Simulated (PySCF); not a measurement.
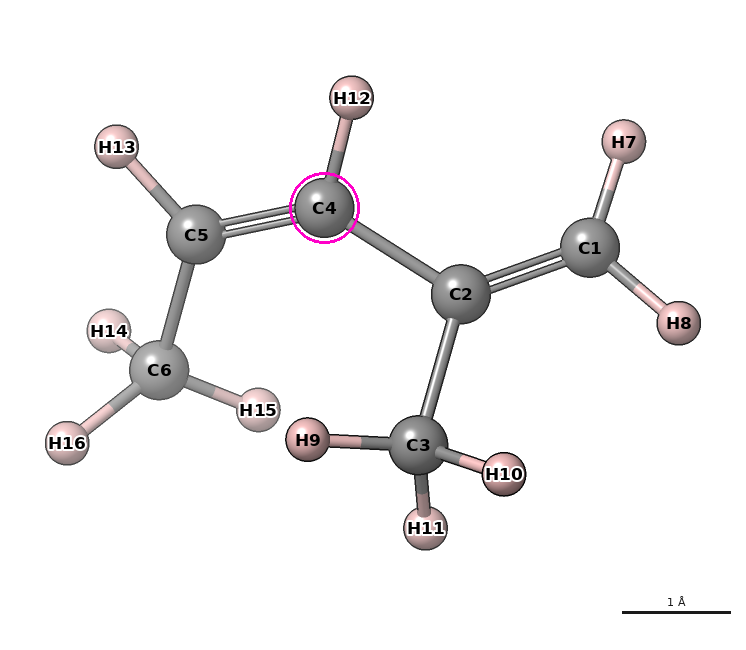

Orthographic view. Atoms fade into the background with distance from the viewer. Geometry: a frame of a GFN2-xTB molecular-dynamics simulation, not a minimum.

Name the neighbours of the circled atom.

The circled atom is C4; it is bonded to C2, C5, H12.

What is the shortest path along bonds from the circled atom to H15?

C4–C5–C6–H15, 3 bonds; through space the two are 2.62 Å apart.

Which atom is farthest from the viewer?

H14, 1.9 Å behind the mean position.

Of C3 and H11, which is nearer the viewer?

C3; the bond to H11 points away from the viewer, so it looks shorter than its 1.07 Å.

Time and hardware: the PBE0/pcSseg-1 NMR shielding run behind this (16 atoms in its input) took 42 s (wall time) on one thread (processor not recorded).
